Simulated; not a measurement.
# States of Cs on Al(110)

Cs on a (110) slab of Al, 5 metal layers, one Cs atom per 2 × 2 cell, on a bridge between two metal atoms. A PBE calculation by the program (a plane-wave cutoff of 420 eV and 6 × 8 × 1 k-points). Curves are smoothed (Gaussian, σ = 0.15 eV).

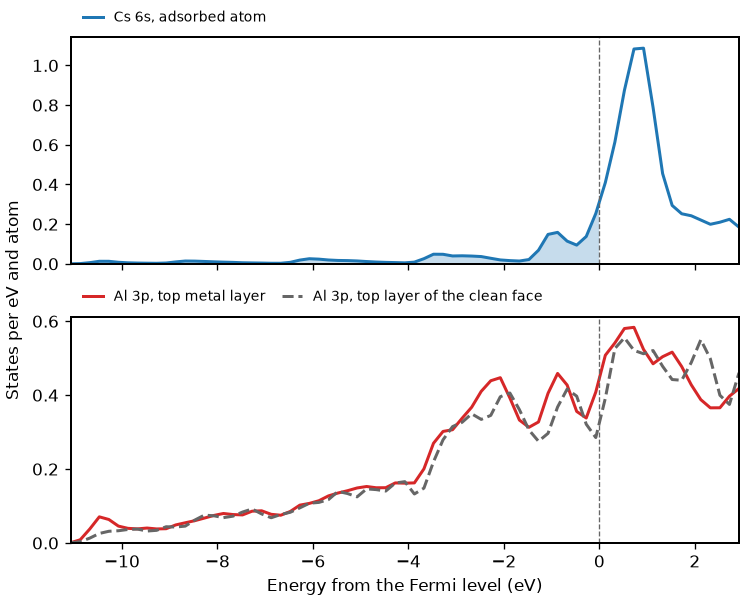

The filled Cs 6s states hold 0.3 electrons.

What the underlying runs cost (PBE, cutoff 420 eV), all on 4 threads of Intel Xeon 6975P-C (Granite Rapids), shared host:

| run | formula | atoms | k-mesh | wall time |
| --- | --- | --- | --- | --- |
| relaxation of atoms and DOS | Al | 5 | 10×14×1 | 7.7 s |
| SCF, states at listed k-points, fields at the nuclei and DOS | CsAl20 | 21 | 6×8×1 | 50 s |
